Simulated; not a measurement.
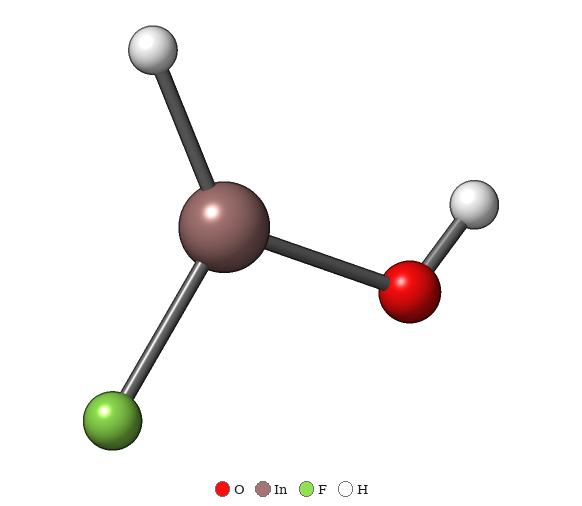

Computed geometry: PBE0-D4/def2-TZVP optimisation.

> What is the molecular formula?

FH2InO, 5 atoms: 1 fluorine, 2 hydrogen, 1 indium and 1 oxygen.

> How many sets of symmetry-equivalent atoms are there?

5: 1 O, 1 In, 1 F, 1 H, 1 H.

> Write the SMILES.

[OH][InH][F]

The parts below concern this one geometry. Atoms keep their numbers from picture to picture.

**Electronic properties**

Level of theory: RKS ωB97X-V/def2-TZVPP, core potentials on In.

> Estimate the HOMO–LUMO gap.

11.81 eV.

> Estimate the vertical ionisation energy.

11.50 eV.

> What is the HOMO energy (Kohn–Sham orbital)?

−11.43 eV.

**Vibrations**

Harmonic vibrations computed with RKS PBE0-D4/def2-TZVP, core potentials on In at a stationary point of the same level.

> List the wavenumbers.

9 modes: 151, 308, 403, 412, 600, 623, 808, 1901, 3893 cm⁻¹.

**Charges**

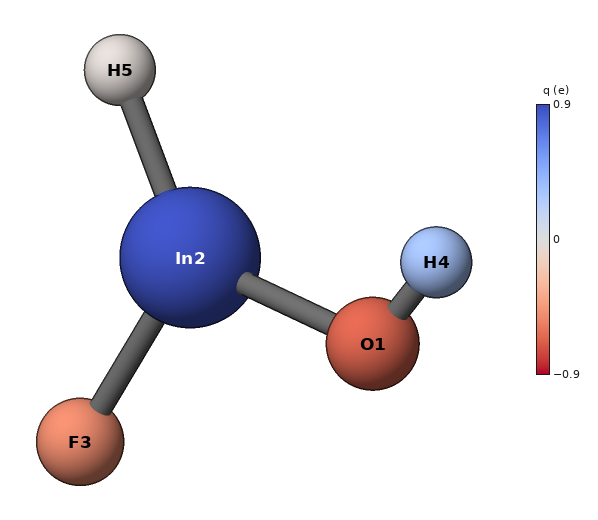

Atoms are coloured by their Mulliken charges. Method: RKS PBE0-D4/def2-TZVP, core potentials on In.

List the Mulliken charges.

| atom | value (e) |
| --- | --- |
| O1 | −0.64 |
| In2 | 0.86 |
| F3 | −0.49 |
| H4 | 0.31 |
| H5 | −0.03 |

**Dipole moment**

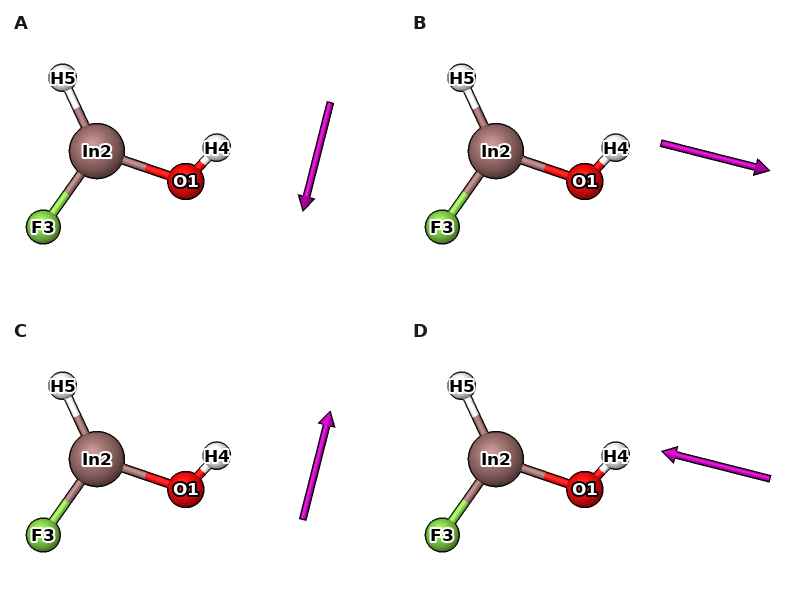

The same molecule four times, each with an arrow. Method: RKS r2SCAN-D4/def2-TZVPP, core potentials on In.

> Which arrow points along the dipole moment, from the negative to the positive end?

C. The dipole moment is 4.05 D; it points from the side of F3 to the side of H5 (the outermost atoms at the two ends).

Mulliken values depend strongly on the basis set and can even reverse the polarity of a bond.

Wall-clock times with 5 atoms in the input: r2SCAN-D4/def2-TZVPP single point, 3.1 s; wB97X-V/def2-TZVPP single point, 4.9 s; PBE0-D4/def2-TZVP relaxation, 12 s; PBE0-D4/def2-TZVP vibrational analysis, 27 s; wB97X-V/def2-TZVPP, 42 s. They ran on 2 threads (processor not recorded). This isn't a like-for-like benchmark. The program was a development build.
